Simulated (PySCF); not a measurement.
**Geometry relaxation of CH2AlCl2 (charge −1)**

System: CH2AlCl2, charge −1, SMILES [CH2-][Al]([Cl])[Cl].
Method: PBE0-D3(BJ)/ma-def2-SVP geometry optimisation, gas phase (PySCF 2.14.0).

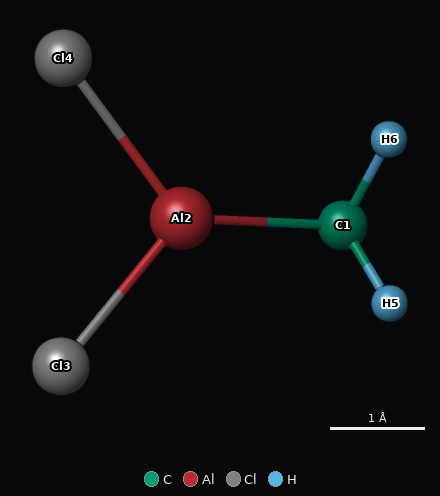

**Figure 1.** The structure as given in the input (ball-and-stick view, seen at a tilt; atoms are numbered from 1 in the order of the input). Sticks mark near contacts. Bond lengths as drawn: Al–C 1.90 Å, Al–Cl 2.15 Å and C–H 1.11 Å.

### Input
```
{"job": {"xc": "PBE0", "basis": "ma-def2-SVP", "d3": "d3bj", "grid": 1, "kind": "geom"}, "charge": -1, "multiplicity": 1}
C     -0.845046    -0.232937     0.616742
Al     0.682598     0.103968    -0.454849
Cl     2.265593    -1.218004    -1.071756
Cl     1.373933     1.972978    -1.267865
H     -1.158773    -1.258198     0.332666
H     -1.617427     0.440235     0.191384
```

The first line tells a small driver script what to run in PySCF; the rest is the geometry in Å.

Run on 1 CPU thread, shared host.

Run as:
```bash
OMP_NUM_THREADS=1 python <driver script> task.json out
```

### What the program printed
```
step   0  E = -1201.44508765  max force = 0.024697
step   1  E = -1201.45304563  max force = 0.015575
step   2  E = -1201.45507066  max force = 0.012886
step   3  E = -1201.45758564  max force = 0.003866
step   4  E = -1201.45817473  max force = 0.004200
step   5  E = -1201.45871821  max force = 0.002626
step   6  E = -1201.45875014  max force = 0.000752
step   7  E = -1201.45876209  max force = 0.000270
optimisation converged
```

### Trajectory as extended XYZ (Å, eV, eV/Å), 8 frames, from step=0 to step=7
```
6
Properties=species:S:1:pos:R:3:forces:R:3 step=0 energy=-32692.98606
C    -0.8450   -0.2329    0.6167    0.6597   0.0602  -1.2700
Al    0.6826    0.1040   -0.4548   -1.0478  -0.2314   0.5492
Cl    2.2656   -1.2180   -1.0718    0.4174  -0.5389  -0.0053
Cl    1.3739    1.9730   -1.2679    0.1307   0.6852  -0.0685
H    -1.1588   -1.2582    0.3327   -0.0203  -0.2018   0.4133
H    -1.6174    0.4402    0.1914   -0.1397   0.2268   0.3813
6
Properties=species:S:1:pos:R:3:forces:R:3 step=1 energy=-32693.20261
C    -0.8050   -0.2382    0.5131   -0.0431   0.0424  -0.8009
Al    0.6637    0.1178   -0.5518   -0.0559  -0.0806   0.1097
Cl    2.2654   -1.3025   -1.0410    0.0555  -0.0004  -0.0002
Cl    1.3845    2.0669   -1.2595   -0.0212   0.0084   0.0751
H    -1.1602   -1.2764    0.3951    0.0784  -0.1347   0.2977
H    -1.6477    0.4405    0.2905   -0.0138   0.1648   0.3186
6
Properties=species:S:1:pos:R:3:forces:R:3 step=2 energy=-32693.25771
C    -0.8105   -0.2434    0.4633   -0.1583  -0.0456  -0.6626
Al    0.6548    0.1035   -0.5968    0.0338  -0.0242   0.1706
Cl    2.2959   -1.2874   -1.0471    0.0051  -0.0002  -0.0032
Cl    1.3861    2.0703   -1.2381   -0.0471   0.0103   0.0145
H    -1.1671   -1.2896    0.4334    0.0719   0.0454   0.2344
H    -1.6585    0.4548    0.3315    0.0946   0.0143   0.2465
6
Properties=species:S:1:pos:R:3:forces:R:3 step=3 energy=-32693.32615
C    -0.8327   -0.2700    0.3292   -0.1946  -0.1988  -0.1460
Al    0.6551    0.0779   -0.6590    0.1899   0.1010   0.1904
Cl    2.3660   -1.2439   -1.0663   -0.1147   0.0251  -0.0100
Cl    1.3414    2.0860   -1.2067   -0.0364  -0.0029  -0.0885
H    -1.1763   -1.2970    0.5224    0.0891  -0.0334   0.0475
H    -1.6529    0.4551    0.4267    0.0666   0.1089   0.0066
6
Properties=species:S:1:pos:R:3:forces:R:3 step=4 energy=-32693.34218
C    -0.8415   -0.2856    0.2974   -0.2160  -0.1689  -0.0349
Al    0.6691    0.0868   -0.6378    0.1350   0.1070   0.1236
Cl    2.3706   -1.2308   -1.0725   -0.0784   0.0158  -0.0104
Cl    1.3154    2.0979   -1.2215   -0.0188  -0.0295  -0.0585
H    -1.1666   -1.3094    0.5359    0.0955   0.0070   0.0058
H    -1.6463    0.4492    0.4449    0.0826   0.0687  -0.0257
6
Properties=species:S:1:pos:R:3:forces:R:3 step=5 energy=-32693.35697
C    -0.8542   -0.3079    0.2597   -0.1350  -0.0110   0.0110
Al    0.6929    0.1180   -0.5830    0.0019   0.0270   0.0011
Cl    2.3493   -1.2227   -1.0740    0.0360  -0.0177  -0.0267
Cl    1.2872    2.1141   -1.2566    0.0220  -0.0139   0.0164
H    -1.1365   -1.3307    0.5444    0.0484   0.0109   0.0051
H    -1.6382    0.4373    0.4559    0.0267   0.0047  -0.0069
6
Properties=species:S:1:pos:R:3:forces:R:3 step=6 energy=-32693.35784
C    -0.8625   -0.3093    0.2497   -0.0387   0.0088  -0.0082
Al    0.6947    0.1176   -0.5784   -0.0315   0.0086   0.0127
Cl    2.3505   -1.2217   -1.0809    0.0191  -0.0173  -0.0158
Cl    1.2933    2.1119   -1.2509    0.0181  -0.0020   0.0125
H    -1.1343   -1.3284    0.5532    0.0273  -0.0178   0.0028
H    -1.6412    0.4380    0.4536    0.0056   0.0197  -0.0041
6
Properties=species:S:1:pos:R:3:forces:R:3 step=7 energy=-32693.35816
C    -0.8716   -0.3075    0.2397    0.0139   0.0112  -0.0079
Al    0.6946    0.1174   -0.5731   -0.0103  -0.0050   0.0020
Cl    2.3441   -1.2290   -1.0874   -0.0034  -0.0088  -0.0048
Cl    1.3095    2.1086   -1.2386    0.0076   0.0045   0.0072
H    -1.1303   -1.3250    0.5595   -0.0031  -0.0044  -0.0034
H    -1.6456    0.4436    0.4462   -0.0047   0.0027   0.0069
```

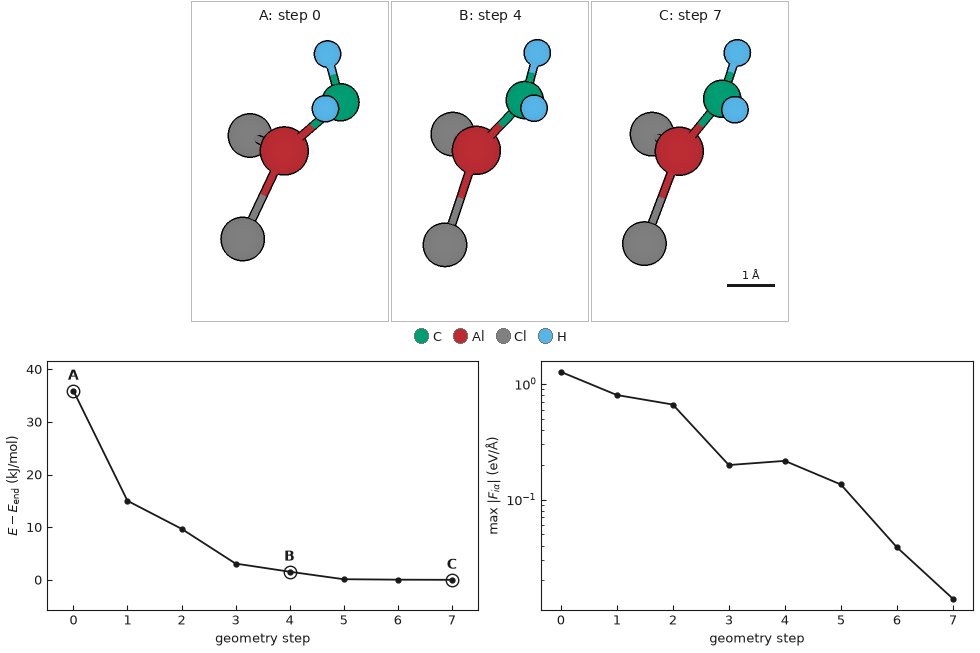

**Figure 2.** Frames of the relaxation (ball-and-stick view, seen at a tilt) above the curves, on which the letters mark them (steps are counted from 0).

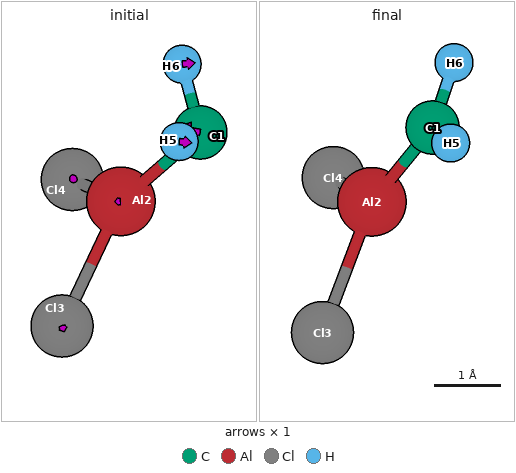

**Figure 3.** Before (left) and after (right) the relaxation, at one scale (ball-and-stick view, seen at a tilt). The pink arrows give the displacements, at true length. C1 moves most after the best rigid fit: 0.40 Å. By element the largest moves are C 0.40 Å, H 0.22 Å, Cl 0.11 Å, Al 0.11 Å. Among the contacts that change: C1–Al2 1.896 → 1.815 Å, Al2–Cl3 2.153 → 2.191 Å, C1–H5 1.109 → 1.098 Å. Among the angles that change: Al2–C1–H5 104.3° → 123.4°, Al2–C1–H6 103.7° → 122.2°, H5–C1–H6 105.4° → 114.4°. The energy falls by 35.9 kJ/mol in 7 geometry steps. The largest force component goes from 1.3 to 0.014 eV/Å. (Atoms are counted from 1 in the order of the input.)

### Results in brief

- outcome: converged
- total energy: −1201.458762 hartree
- point group: C2v
- wall time: 17 s
- peak memory: 0.41 GiB

Hardware used: one thread of Arm Neoverse V2. The machine was shared with other jobs.
